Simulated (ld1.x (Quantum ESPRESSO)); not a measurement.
**An ultrasoft potential for promethium, from input to tests**

Aim: build the potential from the settings below, then test how well it stands in for the atom: other configurations, scattering, ghost states and the plane-wave cutoff that it needs.

The numbers are computed with ld1.x (Quantum ESPRESSO) 7.5 (LDA (PW92), scalar-relativistic, spin-unpolarised reference atom).

### Step 1. The design

Typed settings, in words:

| Item | Value |
| --- | --- |
| element | promethium (Pm, Z = 61) |
| type | ultrasoft |
| frozen core | [Kr] 4d10 |
| valence charge | 15 |
| reference configuration | 4f5 5s2 5p6 5d0 6s2 6p0 |
| partial waves | 5s (bound): rcut 1.95, rcutus 2.35 bohr; 6s (bound): rcut 1.95, rcutus 2.35 bohr; 5p (bound): rcut 2.20, rcutus 2.65 bohr; 6p (bound, empty): rcut 2.20, rcutus 2.65 bohr; 5d (bound, empty): rcut 3.15, rcutus 3.30 bohr; 5d channel at 0.35 Ry: rcut 3.15, rcutus 3.30 bohr; 4f (bound): rcut 1.15, rcutus 1.20 bohr; 4f channel at 0.85 Ry: rcut 1.15, rcutus 1.20 bohr |
| local potential | all-electron potential smoothed inside 1.60 bohr (lloc = -2) |
| core correction | not asked for |
| augmentation charge | PSQ, inside the norm-conserving radii |

An earlier all-electron run gives the scale for the radii.

All-electron outer shells of the reference configuration (LDA (PW92), scalar-relativistic, ld1.x):

```tsv
shell	level (eV)	outermost node (bohr)	outermost maximum (bohr)
4p	-236.17	0.31	0.58
4d	-122.64	0.29	0.60
5s	-41.99	0.70	1.29
5p	-22.76	0.75	1.46
6s	-3.68	1.73	3.68
4f	-2.35	–	0.64
5d	-1.95	0.86	2.23
6p	-1.27	2.09	5.02
```

### Step 2. Generating the potential

Pm.in

```
 &input
   title='Pm', zed=61., rel=1, dft='PW', iswitch=3,
   config='[Xe] 4f5 5d0 6s2 6p0',
   nld=4, rlderiv=3.60, eminld=-5.0, emaxld=5.0, deld=0.02
 /
 &inputp
   pseudotype=3, tm=.true., lloc=-2, rcloc=1.60,
   nlcc=.false.,
   which_augfun='PSQ', rmatch_augfun_nc=.true.,
   file_pseudopw='Pm.UPF', file_wfcaegen='ae.wfc', file_wfcncgen='nc.wfc', file_beta='beta', file_chi='chi', file_wfcusgen='us.wfc'
 /
8
5S  1  0   2.00   0.00  1.95  2.35  0.0
6S  2  0   2.00   0.00  1.95  2.35  0.0
5P  2  1   6.00   0.00  2.20  2.65  0.0
6P  3  1   0.00   0.00  2.20  2.65  0.0
5D  3  2   0.00   0.00  3.15  3.30  0.0
5D  3  2   0.00   0.35  3.15  3.30  0.0
4F  4  3   5.00   0.00  1.15  1.20  0.0
4F  4  3   0.00   0.85  1.15  1.20  0.0
 &test
   configts(1)='4f5 5s2 5p6 5d0 6s2 6p0'
 /
```

Launch:

```console
$ ld1.x < Pm.in > Pm.out
```

The output, Pm.out (without the banner and most projector matrices):

```text
     Program LD1 v.7.5
     --------------------------- All-electron run ----------------------------

     Pm
     scalar relativistic calculation

     atomic number is 61.00
     dft =PW   lsd =0 sic =0 latt =0  beta=0.20 tr2=1.0E-14
     Exchange-correlation= PW
                           (   1   4   0   0   0   0   0)
     mesh =1259 r(mesh) = 100.89962 a.u. xmin = -7.00 dx = 0.01250
     1 Ry =  13.60569312 eV, c = 137.03599908

     n l     nl                  e(Ry)          e(Ha)          e(eV)
     1 0     1S 1( 2.00)     -3305.9818     -1652.9909    -44980.1742
     2 0     2S 1( 2.00)      -537.5884      -268.7942     -7314.2626
     2 1     2P 1( 6.00)      -480.3005      -240.1503     -6534.8215
     3 0     3S 1( 2.00)      -117.1905       -58.5952     -1594.4576
     3 1     3P 1( 6.00)       -99.2018       -49.6009     -1349.7099
     4 0     4S 1( 2.00)       -23.2650       -11.6325      -316.5366
     4 1     4P 1( 6.00)       -17.3579        -8.6789      -236.1659
     3 2     3D 1(10.00)       -74.4882       -37.2441     -1013.4630
     5 0     5S 1( 2.00)        -3.0863        -1.5431       -41.9908
     5 1     5P 1( 6.00)        -1.6725        -0.8362       -22.7553
     4 2     4D 1(10.00)        -9.0138        -4.5069      -122.6390
     4 3     4F 1( 5.00)        -0.1724        -0.0862        -2.3452
     5 2     5D 1( 0.00)        -0.1432        -0.0716        -1.9480
     6 0     6S 1( 2.00)        -0.2703        -0.1352        -3.6781
     6 1     6P 1( 0.00)        -0.0931        -0.0465        -1.2661

     final scf error:  7.6E-15 reached in  28 iterations

     Etot =  -20027.031675 Ry,  -10013.515838 Ha, -272481.647137 eV

     Ekin =   21356.967900 Ry,   10678.483950 Ha,  290576.351282 eV
     Encl =  -48710.884856 Ry,  -24355.442428 Ha, -662745.351103 eV
     Eh   =    7769.987543 Ry,    3884.993771 Ha,  105716.066078 eV
     Exc  =    -443.102262 Ry,    -221.551131 Ha,   -6028.713394 eV

     normalization and overlap integrals

     s(1S/1S) =  1.000000  <r> =   0.0232  <r2> =    0.0007  r(max) =   0.0148
     s(2S/2S) =  1.000000  <r> =   0.0990  <r2> =    0.0116  r(max) =   0.0843
     s(2P/2P) =  1.000000  <r> =   0.0871  <r2> =    0.0093  r(max) =   0.0673
     s(3S/3S) =  1.000000  <r> =   0.2608  <r2> =    0.0777  r(max) =   0.2379
     s(3P/3P) =  1.000000  <r> =   0.2590  <r2> =    0.0777  r(max) =   0.2350
     s(4S/4S) =  1.000000  <r> =   0.5932  <r2> =    0.3972  r(max) =   0.5497
     s(4P/4P) =  1.000000  <r> =   0.6282  <r2> =    0.4489  r(max) =   0.5779
     s(3D/3D) =  1.000000  <r> =   0.2363  <r2> =    0.0657  r(max) =   0.1924
     s(5S/5S) =  1.000000  <r> =   1.4389  <r2> =    2.3320  r(max) =   1.2861
     s(5P/5P) =  1.000000  <r> =   1.6957  <r2> =    3.2751  r(max) =   1.4574
     s(4D/4D) =  1.000000  <r> =   0.6887  <r2> =    0.5507  r(max) =   0.6000
     s(4F/4F) =  1.000001  <r> =   1.0667  <r2> =    1.6213  r(max) =   0.6387
     s(5D/5D) =  1.000000  <r> =   3.2826  <r2> =   13.4367  r(max) =   2.2292
     s(6S/6S) =  1.000000  <r> =   4.3168  <r2> =   21.1722  r(max) =   3.6753
     s(6P/6P) =  1.000000  <r> =   5.9968  <r2> =   41.2479  r(max) =   5.0235

     ------------------------ End of All-electron run ------------------------

     --------------------- Generating US pseudopotential ---------------------

      Generating local potential from pseudized AE potential:
      Matching radius rcloc =   1.6000
      Enforcing V''(0)=0 (lloc=-2)

      Local pseudo, rcloc= 1.591 Estimated cut-off energy=    12.53 Ry
      Wfc-us  5S rcutus= 2.373  Estimated cut-off energy=     9.86 Ry
      Wfc-us  6S rcutus= 2.373  Estimated cut-off energy=    19.93 Ry
      Wfc-us  5P rcutus= 2.622  Estimated cut-off energy=    12.35 Ry
      Wfc-us  6P rcutus= 2.622  Estimated cut-off energy=    22.70 Ry
      Wfc-us  5D rcutus= 3.284  Estimated cut-off energy=    10.58 Ry
      Wfc-us  5D rcutus= 3.284  Estimated cut-off energy=    14.17 Ry
      Wfc-us  4F rcutus= 1.208  Estimated cut-off energy=   107.46 Ry
      Wfc-us  4F rcutus= 1.208  Estimated cut-off energy=   115.72 Ry

     Q pseudized with Bessel functions
     Expected ecutrho=     446.8768 due to l1=  3   l2=  3

     ------------------- End of pseudopotential generation -------------------

     [... the all-electron block is printed once more ...]


     Computing logarithmic derivative in   3.60707
     Computing logarithmic derivative in   3.60707
     Computing the partial wave expansion
     R is outside the sphere for l=    0 j= 0.00
     R is outside the sphere for l=    0 j= 0.00
     R is outside the sphere for l=    1 j= 0.00
     R is outside the sphere for l=    1 j= 0.00
     R is outside the sphere for l=    2 j= 0.00
     R is outside the sphere for l=    2 j= 0.00
     R is outside the sphere for l=    3 j= 0.00
     R is outside the sphere for l=    3 j= 0.00

     ---------------------- Testing the pseudopotential ----------------------

     Pm
     scalar relativistic calculation

     atomic number is 61.00   valence charge is 15.00
     dft =PW   lsd =0 sic =0 latt =0  beta=0.20 tr2=1.0E-14
     mesh =1259 r(mesh) = 100.89962 xmin = -7.00 dx = 0.01250

     n l     nl             e AE (Ry)        e PS (Ry)    De AE-PS (Ry)
     4 3     4F   1( 5.00)       -0.17237       -0.17234       -0.00003
     1 0     5S   1( 2.00)       -3.08627       -3.08624       -0.00003
     2 1     5P   1( 6.00)       -1.67248       -1.67246       -0.00002
     3 2     5D   1( 0.00)       -0.14317       -0.14316       -0.00001
     2 0     6S   1( 2.00)       -0.27034       -0.27033       -0.00001
     3 1     6P   1( 0.00)       -0.09306       -0.09306       -0.00000

     eps = 5.4E-15  iter =  9

     Etot =  -20027.031675 Ry,  -10013.515838 Ha, -272481.647137 eV
     Etotps =  -127.190506 Ry,     -63.595253 Ha,   -1730.514994 eV

     Ekin =      63.199367 Ry,      31.599684 Ha,     859.871198 eV
     Encl =    -279.466736 Ry,    -139.733368 Ha,   -3802.338654 eV
     Ehrt =     114.197877 Ry,      57.098939 Ha,    1553.741276 eV
     Ecxc =     -14.874851 Ry,      -7.437426 Ha,    -202.382660 eV
     Epseu=     -10.246163 Ry,      -5.123082 Ha,    -139.406154 eV

     ---------------------- End of pseudopotential test ----------------------
```

It took 2.3 s on 1 thread of Neoverse-V2, shared host. This counts the later configuration tests of the new file too.

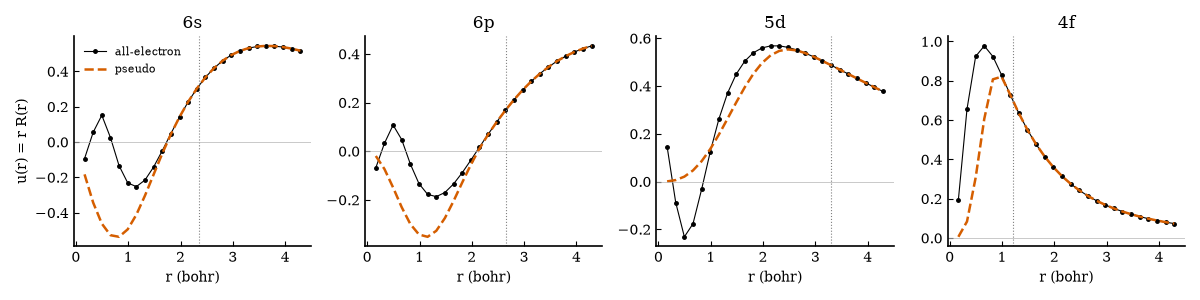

All-electron and pseudo partial waves (6s, 6p, 5d, 4f), with the matching radii dotted. The curves join 26 sampled radii, too few to resolve the innermost nodes.

[end of part 1 of 2]
